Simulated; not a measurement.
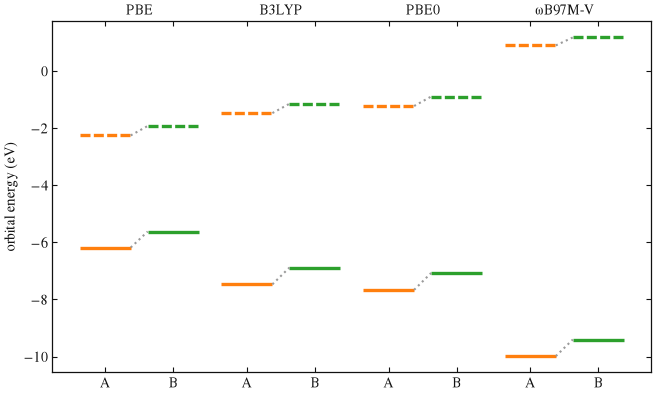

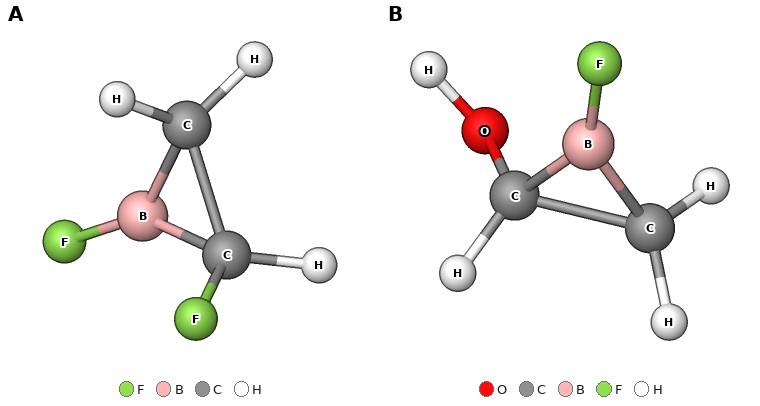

One change: A, C₂H₃BF₂ (SMILES FB1C[C@H]1F), becomes B, C₂H₄BFO (SMILES O[C@H]1CB1F). F on C is replaced by OH. HOMO (solid) and LUMO (dashed) computed in def2-TZVPP at PBE0-D4/def2-TZVP geometries, both minima by their frequencies, gas phase. Empty levels above zero depend strongly on the basis.

Q: What does the change do to HOMO and LUMO?

A: PBE: the HOMO rises by 0.56 eV, the LUMO rises by 0.33 eV, and the separation goes from 3.93 to 3.70 eV. B3LYP: the HOMO rises by 0.59 eV, the LUMO rises by 0.33 eV, and the separation goes from 6.00 to 5.74 eV. PBE0: the HOMO rises by 0.59 eV, the LUMO rises by 0.33 eV, and the separation goes from 6.44 to 6.18 eV. ωB97M-V: the HOMO rises by 0.58 eV, the LUMO rises by 0.28 eV, and the separation goes from 10.88 to 10.58 eV.

Q: Do the functionals agree on the effect?

A: They agree on the direction for both levels; the HOMO shift lies between 0.56 and 0.59 eV and the LUMO shift between 0.28 and 0.33 eV, while the separations themselves differ by up to 7.0 eV between functionals.
